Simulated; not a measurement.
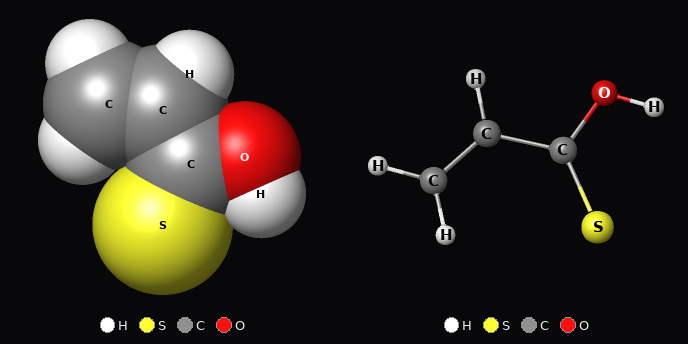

The same structure drawn twice, from different directions.

Computed geometry: PBE0-D4/def2-TZVP optimisation.

Description:

The molecule is C3H4OS. The point group is Cs. All atoms lie on one plane. Coordination: 3 C trigonal planar; 1 O bent.

More results for the same structure follow; atom numbers are the same in all pictures, views and colours differ.

### Geometry

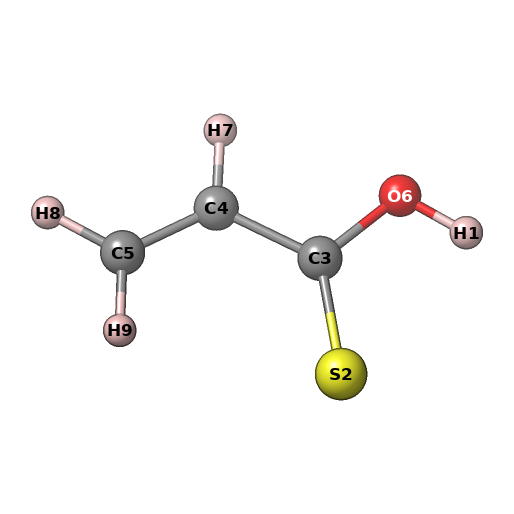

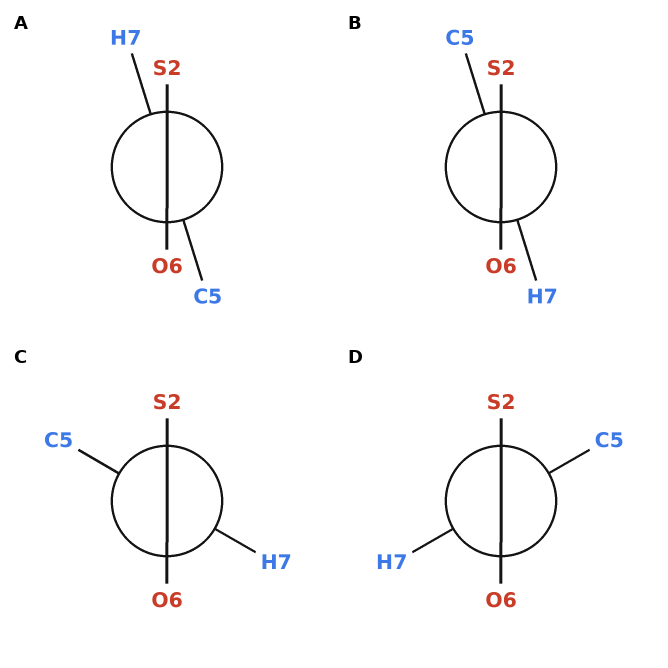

Atoms fade into the background with distance from the viewer. Bonds that would overlap in a projection are set slightly apart.

> Which Newman projection shows the view along C3–C4, with C3 in front?

B. The torsion angle S2–C3–C4–C5 is 0°, synperiplanar (eclipsed).

### Vibrations

Harmonic vibrations computed with RKS PBE0-D4/def2-TZVP at a stationary point of the same level.

> How many vibrational modes are there, and where do they lie?

21 modes: 110, 251, 447, 456, 523, 680, 735, 764, 1006, 1013, 1021, 1144, 1278, 1346, 1412, 1451, 1703, 3163, 3189, 3263, 3749 cm⁻¹.

### Dipole moment

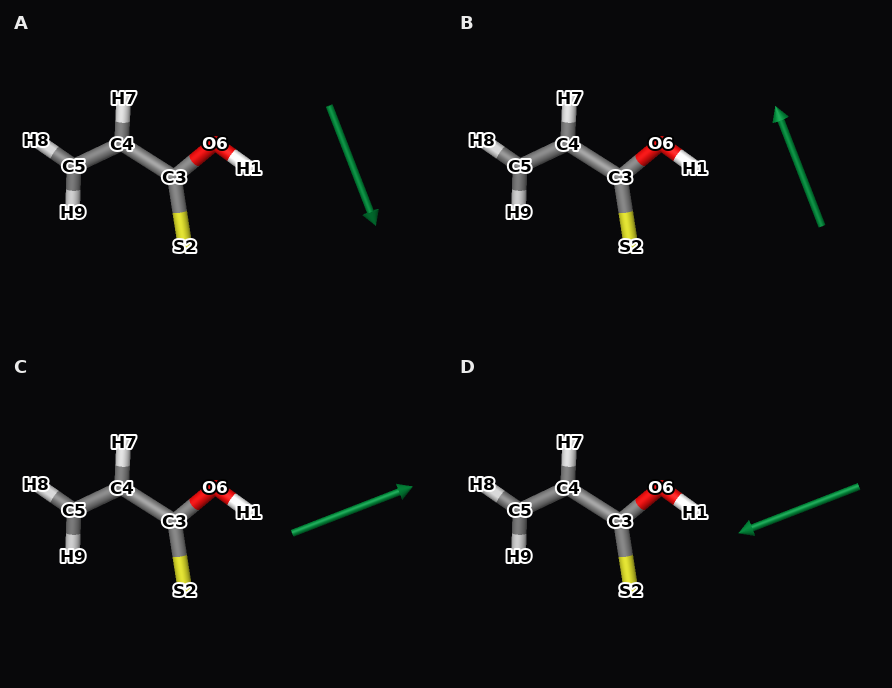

The same molecule four times, each with an arrow. Properties computed with RKS PBE0-D4/def2-TZVP.

> Which arrow points along the dipole moment, from the negative to the positive end?

B. The dipole moment is 1.80 D; it points from the side of S2 to the side of H7 (the outermost atoms at the two ends).

### Charges

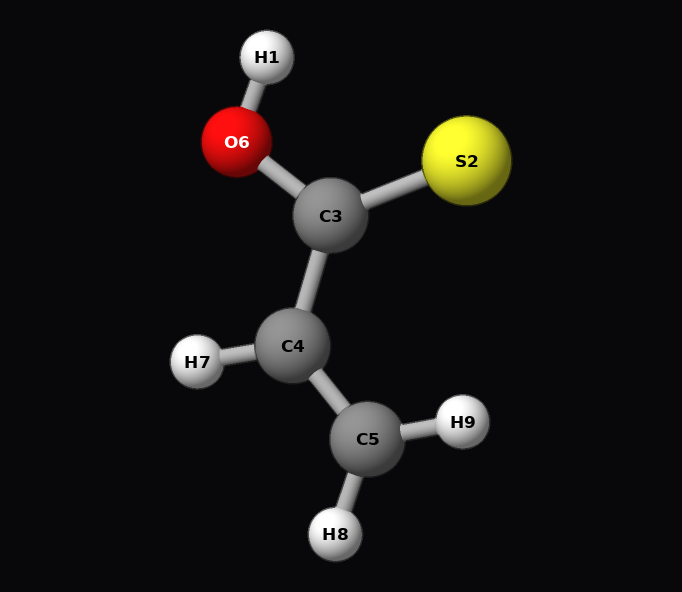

The questions are on Mulliken charges. Properties computed with RKS PBE0-D4/def2-TZVP.

> Which atom carries the highest charge (most positive or least negative)?

H1 (0.33 e).

> And the lowest?

O6 (−0.32 e).

Give the Mulliken charges atom by atom.

| atom | value (e) |
| --- | --- |
| H1 | 0.33 |
| S2 | −0.29 |
| C3 | 0.20 |
| C4 | −0.16 |
| C5 | −0.19 |
| O6 | −0.32 |
| H7 | 0.14 |
| H8 | 0.14 |
| H9 | 0.16 |

Mulliken values depend strongly on the basis set and can even reverse the polarity of a bond.

Wall-clock times with 9 atoms in the input: PBE0-D4/def2-TZVP, 14 s; PBE0-D4/def2-TZVP vibrational analysis, 71 s. They ran on 4 threads (processor not recorded). Each time covers all that its run computed. The program was a development build.
